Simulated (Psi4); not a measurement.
## Run report: HBr, geometry relaxation (part 1 of 4)

System: HBr, SMILES Br.
Method: CAM-B3LYP/pcseg-1, RKS (Psi4 1.11).

The atoms were displaced at random from an optimised geometry.

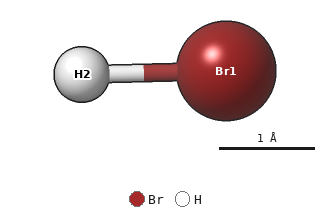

**Figure 1.** The starting structure (ball-and-stick view, seen at a tilt; atoms are numbered from 1 in the order of the input). Bond lengths as drawn: Br–H 1.53 Å.

## Summary

- outcome: converged
- total energy: −2574.588609 hartree
- basis functions: 32
- HOMO: −9.96 eV
- LUMO: 1.01 eV
- dipole moment: 1.08 D
- hardware: 1 thread of Intel Xeon @ 2.50GHz (Skylake/Cascade Lake), 12 GiB of memory available, shared host
- wall time: 15 s
- peak memory: 0.28 GiB

## The input (run.py)
```python
import psi4

psi4.set_memory('1600 MB')
psi4.set_num_threads(1)
psi4.set_output_file('output.dat', False)

mol = psi4.geometry("""
0 1
Br    -0.635341     0.210352    -0.317160
H      0.680490    -0.235372     0.315766
symmetry c1
""")

options = {'geom_maxiter': 60, 'df_basis_scf': 'def2-universal-jkfit'}
psi4.set_options(options)

e = psi4.optimize('cam-b3lyp/pcseg-1', molecule=mol)
print(f'total energy {e:.8f} hartree = {e * 27.211386:.5f} eV')
print(mol.to_string(dtype='xyz', units='Angstrom'))
```

Command:
```bash
python run.py
```

## The program's output
```
Psi4 1.11 release

gradient() will perform analytic gradient computation.

   => Loading Basis Set <=

    Name: PCSEG-1
    Role: ORBITAL
    Keyword: BASIS

         ---------------------------------------------------------
                                   SCF
                              RKS Reference
                        1 Threads,   1525 MiB Core
         ---------------------------------------------------------

  ==> Geometry <==

    Molecular point group: c1
    Full point group: C_inf_v

    Geometry (in Angstrom), charge = 0, multiplicity = 1:

       Center              X                  Y                   Z               Mass
    ------------   -----------------  -----------------  -----------------  -----------------
         BR          -0.000000000000    -0.000000000000    -0.019250285304    78.918337600000
         H            0.000000000000     0.000000000000     1.507405021638     1.007825032230

  Running in c1 symmetry.

  Rotational constants: A = ************  B =      7.26843  C =      7.26843 [cm^-1]
  Rotational constants: A = ************  B = 217901.94600  C = 217901.94600 [MHz]
  Nuclear repulsion =   12.131882219408093

  Charge       = 0
  Multiplicity = 1
  Electrons    = 36
  Nalpha       = 18
  Nbeta        = 18

  ==> Algorithm <==

  SCF Algorithm Type is DF.
  DIIS enabled.
  MOM disabled.
  Fractional occupation disabled.
  Guess Type is SAD.
  Energy threshold   = 1.00e-08
  Density threshold  = 1.00e-08
  Integral threshold = 1.00e-12

  ==> Primary Basis <==

  Basis Set: PCSEG-1
    Blend: PCSEG-1
    Number of shells: 14
    Number of basis functions: 32
    Number of Cartesian functions: 34
    Spherical Harmonics?: true
    Max angular momentum: 2

  ==> DFT Potential <==

   => LibXC <=

    Version 7.1.2

   => Composite Functional: CAM-B3LYP <=

    CAM-B3LYP Hyb-GGA Exchange-Correlation Functional

    Deriv               =              1
    GGA                 =           TRUE
    Meta                =          FALSE

    Exchange Hybrid     =           TRUE
    MP2 Hybrid          =          FALSE

   => Exchange Functionals <=

    0.3500         Becke 88 [omega = 0.3300]
    0.4600   Short-range recipe for B88 functional - erf [omega = 0.3300]

   => Exact (HF) Exchange <=

    0.4600            HF,LR [omega = 0.3300]
    0.1900               HF

   => Correlation Functionals <=

    0.1900   Vosko, Wilk & Nusair (VWN5)
    0.8100   Lee, Yang & Parr

   => LibXC Density Thresholds  <==

    XC_HYB_GGA_XC_CAM_B3LYP:  1.00E-14

   => Molecular Quadrature <=

    Radial Scheme          =       TREUTLER
    Pruning Scheme         =           NONE
    Nuclear Scheme         =       TREUTLER

    Blocking Scheme        =         OCTREE
    BS radius alpha        =              1
    Pruning alpha          =              1
    Radial Points          =             75
    Spherical Points       =            302
    Total Points           =          42244
    Total Blocks           =            370
    Max Points             =            255
    Max Functions          =             32
    Weights Tolerance      =       1.00E-15

   => Loading Basis Set <=

    Name: DEF2-UNIVERSAL-JKFIT
    Role: JKFIT
    Keyword: DF_BASIS_SCF

  ==> Integral Setup <==

  DFHelper Memory: AOs need 0.007 GiB; user supplied 1.083 GiB.
  SCF_SUBTYPE=INCORE selected. In-core MEM_DF algorithm will be used.
  Using in-core AOs.

  ==> MemDFJK: Density-Fitted J/K Matrices <==

    J tasked:                   Yes
    K tasked:                   Yes
    wK tasked:                  Yes
    Omega:                3.300E-01
    Memory [MiB]:              1109
    Algorithm:                 Core
    Schwarz Cutoff:           1E-12
    Mask sparsity (%):       0.0000
    Fitting Condition:        1E-10

   => Auxiliary Basis Set <=

  Basis Set: DEF2-UNIVERSAL-JKFIT
    Blend: DEF2-UNIVERSAL-JKFIT
    Number of shells: 66
    Number of basis functions: 284
    Number of Cartesian functions: 391
    Spherical Harmonics?: true
    Max angular momentum: 5

  Cached 100.0% of DFT collocation blocks in 0.034 [GiB].

  Minimum eigenvalue in the overlap matrix is 5.6274106262E-02.
  Reciprocal condition number of the overlap matrix is 1.8943953719E-02.
    Using symmetric orthogonalization.

  ==> Pre-Iterations <==

  SCF Guess: Superposition of Atomic Densities via on-the-fly atomic UHF (no occupation information).

   -------------------------
    Irrep   Nso     Nmo
   -------------------------
     A         32      32
   -------------------------
    Total      32      32
   -------------------------

  ==> Iterations <==

                           Total Energy        Delta E     RMS |[F,P]|

   @DF-RKS iter SAD: -2573.05287184998679   -2.57305e+03   0.00000e+00
   @DF-RKS iter   1: -2574.44571062516479   -1.39284e+00   1.79312e-02 ADIIS/DIIS
   @DF-RKS iter   2: -2574.52674291246103   -8.10323e-02   1.09798e-02 ADIIS/DIIS
   @DF-RKS iter   3: -2574.58390211084952   -5.71592e-02   8.82815e-04 ADIIS/DIIS
   @DF-RKS iter   4: -2574.58446334788596   -5.61237e-04   1.41110e-04 ADIIS/DIIS
   @DF-RKS iter   5: -2574.58447827538384   -1.49275e-05   1.81471e-05 DIIS
   @DF-RKS iter   6: -2574.58447849482400   -2.19440e-07   1.44748e-06 DIIS
   @DF-RKS iter   7: -2574.58447849754612   -2.72212e-09   1.44107e-07 DIIS
   @DF-RKS iter   8: -2574.58447849756749   -2.13731e-11   1.69570e-08 DIIS
   @DF-RKS iter   9: -2574.58447849756658    9.09495e-13   1.32714e-09 DIIS
  Energy and wave function converged.

  ==> Post-Iterations <==

   Electrons on quadrature grid:
      Ntotal   =   35.9999984357 ; deviation = -1.564e-06

    Orbital Energies [Eh]
    ---------------------

    Doubly Occupied:

       1A   -482.810602     2A    -62.498097     3A    -56.354087
       4A    -56.350208     5A    -56.350208     6A     -8.753663
       7A     -6.612923     8A     -6.598670     9A     -6.598670
      10A     -2.731302    11A     -2.727077    12A     -2.727077
      13A     -2.715836    14A     -2.715836    15A     -0.860812
      16A     -0.494096    17A     -0.364365    18A     -0.364365

    Virtual:

      19A      0.010599    20A      0.301852    21A      0.463220
      22A      0.491566    23A      0.491566    24A      0.528492
      25A      0.528492    26A      0.677358    27A      0.677358
      28A      0.685929    29A      0.897265    30A      1.929413
      31A      1.929413    32A      2.312889

    Final Occupation by Irrep:
              A
    DOCC [    18 ]
    NA   [    18 ]
    NB   [    18 ]

  @DF-RKS Final Energy: -2574.58447849756658

   => Energetics <=

    Nuclear Repulsion Energy =             12.1318822194080926
    One-Electron Energy =               -3606.6830318859706495
    Two-Electron Energy =                1091.7068780139845785
    DFT Exchange-Correlation Energy =     -71.7402068449885775
    Empirical Dispersion Energy =           0.0000000000000000
    VV10 Nonlocal Energy =                  0.0000000000000000
    Total Energy =                      -2574.5844784975665789

Computation Completed

Properties will be evaluated at   0.000000,   0.000000,   0.000000 [a0]

Properties computed using the SCF density matrix

 Multipole Moments:

 ------------------------------------------------------------------------------------
     Multipole            Electronic (a.u.)      Nuclear  (a.u.)        Total (a.u.)
 ------------------------------------------------------------------------------------

 L = 1.  Multiply by 2.5417464519 to convert [e a0] to [Debye]
 Dipole X            :         -0.0000000            0.0000000           -0.0000000
 Dipole Y            :         -0.0000000            0.0000000           -0.0000000
 Dipole Z            :         -1.1314833            1.5753608            0.4438775
 Magnitude           :                                                    0.4438775

 ------------------------------------------------------------------------------------

	total time  =          2 seconds =       0.03 minutes

         ------------------------------------------------------------
                                   SCF GRAD
         ------------------------------------------------------------

  ==> Geometry <==

    Molecular point group: c1
    Full point group: C_inf_v

    Geometry (in Angstrom), charge = 0, multiplicity = 1:

       Center              X                  Y                   Z               Mass
    ------------   -----------------  -----------------  -----------------  -----------------
         BR          -0.000000000000    -0.000000000000    -0.019250285304    78.918337600000
         H            0.000000000000     0.000000000000     1.507405021638     1.007825032230

  Nuclear repulsion =   12.131882219408093

  ==> Basis Set <==

  Basis Set: PCSEG-1
    Blend: PCSEG-1
    Number of shells: 14
    Number of basis functions: 32
    Number of Cartesian functions: 34
    Spherical Harmonics?: true
    Max angular momentum: 2

  ==> DFJKGrad: Density-Fitted SCF Gradients <==

    Gradient:                    1
    J tasked:                  Yes
    K tasked:                  Yes
    wK tasked:                 Yes
    Omega:               3.300E-01
    Integrals threads:           1
    Memory [MiB]:             1144
    Schwarz Cutoff:          1E-12
    Fitting Condition:       1E-10

   => Auxiliary Basis Set <=

  Basis Set: DEF2-UNIVERSAL-JKFIT
    Blend: DEF2-UNIVERSAL-JKFIT
    Number of shells: 66
    Number of basis functions: 284
    Number of Cartesian functions: 391
    Spherical Harmonics?: true
    Max angular momentum: 5

   => Molecular Quadrature <=

    Radial Scheme          =       TREUTLER
    Pruning Scheme         =           NONE
    Nuclear Scheme         =       TREUTLER

    Blocking Scheme        =         OCTREE
    BS radius alpha        =              1
    Pruning alpha          =              1
    Radial Points          =             75
    Spherical Points       =            302
    Total Points           =          42244
    Total Blocks           =            370
    Max Points             =            255
    Max Functions          =             32
    Weights Tolerance      =       1.00E-15

  -Total Gradient:
     Atom            X                  Y                   Z
    ------   -----------------  -----------------  -----------------
       1        0.000000000000     0.000000000001    -0.039728233298
       2        0.000000000000    -0.000000000000     0.039734550158

	total time  =          0 seconds =       0.00 minutes

    			-----------------------------------------

    			 OPTKING 3.0: for geometry optimizations

    			        with contributions from

    			-----------------------------------------

	                            ===> Fragment 1 <==

	 Z (Atomic Numbers)          Masses                          Geom
	      35.000000            78.918338         -0.00000000 -0.00000000 -0.03637777
	       1.000000             1.007825          0.00000000  0.00000000  2.84858265

	 - Coordinate -           - BOHR/RAD -       - ANG/DEG -
	 R(1,2)           =         2.884960           1.526655

	        --- Internal Coordinate Step in ANG or DEG, aJ/ANG or AJ/DEG ---
	-------------------------------------------------------------------------------
	           Coordinate      Previous         Force          Change          New
	           ----------      --------        ------          ------        ------
	               R(1,2)       1.52666       -0.32734       -0.12598       1.40067
	-------------------------------------------------------------------------------

	                                 ==> Convergence Check <==

	Measures of convergence in internal coordinates in au.

	Criteria marked as inactive (o), active & met (*), and active & unmet ( ).

	----------------------------------------------------------------------------------------------~
	   Step    Total Energy     Delta E     Max Force     RMS Force      Max Disp      RMS Disp   ~
	----------------------------------------------------------------------------------------------~
	  Convergence Criteria     1.00e-06 *    3.00e-04 *             o    1.20e-03 *             o~
	----------------------------------------------------------------------------------------------~
	     1   -2574.58447850   -2.57e+03      3.97e-02      3.97e-02 o    2.38e-01      2.38e-01 o  ~
	----------------------------------------------------------------------------------------------

Next Geometry in Ang
	Fragment 1 (Ang)

	   Br   0.0000000000   0.0000000000   0.0437412504
	    H   0.0000000000   0.0000000000   1.4444134860

    Structure for next step:
    Molecular point group: c1
    Full point group: C_inf_v

    Geometry (in Angstrom), charge = 0, multiplicity = 1:

    BR          -0.000000000000    -0.000000000000    -0.017661707937
    H            0.000000000000     0.000000000000     1.383010527630

gradient() will perform analytic gradient computation.

  ==> Geometry <==

    Molecular point group: c1
    Full point group: C_inf_v

    Geometry (in Angstrom), charge = 0, multiplicity = 1:

       Center              X                  Y                   Z               Mass
    ------------   -----------------  -----------------  -----------------  -----------------
         BR          -0.000000000000    -0.000000000000    -0.017661707937    78.918337600000
         H            0.000000000000     0.000000000000     1.383010527630     1.007825032230

  Running in c1 symmetry.

  Rotational constants: A = ************  B =      8.63474  C =      8.63474 [cm^-1]
  Rotational constants: A = ************  B = 258863.04303  C = 258863.04303 [MHz]
  Nuclear repulsion =   13.223080962942257

  Charge       = 0
  Multiplicity = 1
  Electrons    = 36
  Nalpha       = 18
  Nbeta        = 18

  ==> Algorithm <==

  SCF Algorithm Type is DF.
  DIIS enabled.
  MOM disabled.
  Fractional occupation disabled.
  Guess Type is READ.
  Energy threshold   = 1.00e-08
  Density threshold  = 1.00e-08
  Integral threshold = 1.00e-12

   => Molecular Quadrature <=

    Radial Scheme          =       TREUTLER
    Pruning Scheme         =           NONE
    Nuclear Scheme         =       TREUTLER

    Blocking Scheme        =         OCTREE
    BS radius alpha        =              1
    Pruning alpha          =              1
    Radial Points          =             75
    Spherical Points       =            302
    Total Points           =          42218
    Total Blocks           =            374
    Max Points             =            256
    Max Functions          =             32
    Weights Tolerance      =       1.00E-15

   => Loading Basis Set <=

    Name: PCSEG-1
    Role: ORBITAL
    Keyword: BASIS

  Reading orbitals from file scr/output.180.npy, no projection.

   => Auxiliary Basis Set <=

  Basis Set: DEF2-UNIVERSAL-JKFIT
    Blend: DEF2-UNIVERSAL-JKFIT
    Number of shells: 66
    Number of basis functions: 284
    Number of Cartesian functions: 391
    Spherical Harmonics?: true
    Max angular momentum: 5

  Cached 100.0% of DFT collocation blocks in 0.034 [GiB].

  Minimum eigenvalue in the overlap matrix is 4.8625974174E-02.
  Reciprocal condition number of the overlap matrix is 1.5785613306E-02.
    Using symmetric orthogonalization.

  ==> Pre-Iterations <==

  SCF Guess: Orbitals guess was supplied from a previous computation.

   -------------------------------------------------------
    Irrep   Nso     Nmo     Nalpha   Nbeta   Ndocc  Nsocc
   -------------------------------------------------------
     A         32      32      18      18      18       0
   -------------------------------------------------------
    Total      32      32      18      18      18       0
   -------------------------------------------------------

  ==> Iterations <==

                           Total Energy        Delta E     RMS |[F,P]|

   @DF-RKS iter   0: -2574.63639795004565   -2.57464e+03   9.34134e-03
   @DF-RKS iter   1: -2574.58766135015185    4.87366e-02   9.28282e-04 ADIIS/DIIS
   @DF-RKS iter   2: -2574.58812696469249   -4.65615e-04   5.00008e-04 ADIIS/DIIS
   @DF-RKS iter   3: -2574.58830553281950   -1.78568e-04   3.91775e-05 DIIS
   @DF-RKS iter   4: -2574.58830645423450   -9.21415e-07   1.48275e-05 DIIS
   @DF-RKS iter   5: -2574.58830658008128   -1.25847e-07   1.19217e-06 DIIS
   @DF-RKS iter   6: -2574.58830658212219   -2.04091e-09   9.03557e-08 DIIS
   @DF-RKS iter   7: -2574.58830658213174   -9.54969e-12   6.15563e-09 DIIS
  Energy and wave function converged.

  ==> Post-Iterations <==

   Electrons on quadrature grid:
      Ntotal   =   35.9999985000 ; deviation = -1.500e-06

    Final Occupation by Irrep:
              A
    DOCC [    18 ]
    NA   [    18 ]
    NB   [    18 ]

  @DF-RKS Final Energy: -2574.58830658213174

   => Energetics <=
```
